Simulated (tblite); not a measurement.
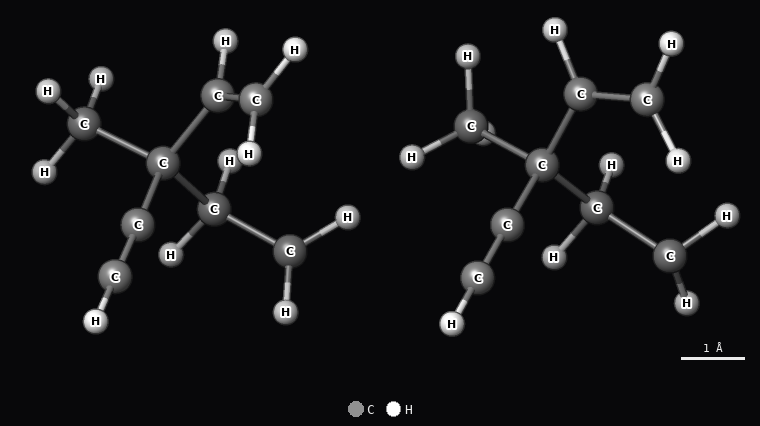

Two geometries of C8H11 (multiplicity 2), drawn at one scale. One is the start of a relaxation, the other its converged end. A ball-and-stick model, seen at a tilt.

The calculation used GFN2-xTB geometry optimisation, gas phase (tblite 0.8.0). 

Which one is relaxed?

Answer. The left one is the relaxed one. The atom that moves furthest after the best rigid fit is an H atom (1.11 Å). By element the largest moves are H 1.11 Å, C 0.35 Å. Among the contacts that change: C–C 1.498 → 1.583 Å, C–H 1.119 → 1.073 Å, C–H 1.137 → 1.093 Å, C–C 1.499 → 1.462 Å. Among the angles between lasting bonds that change: C–C–H 105.8° → 120.2°, H–C–H 103.8° → 118.0°, C–C–H 111.4° → 120.5°. Groups turn about C–C by about 55°, C–C by about 45°. After 123 geometry steps the energy has fallen by 122.9 kJ/mol. The run took 0.72 s on 1 thread of Arm Neoverse V2 (shared host).
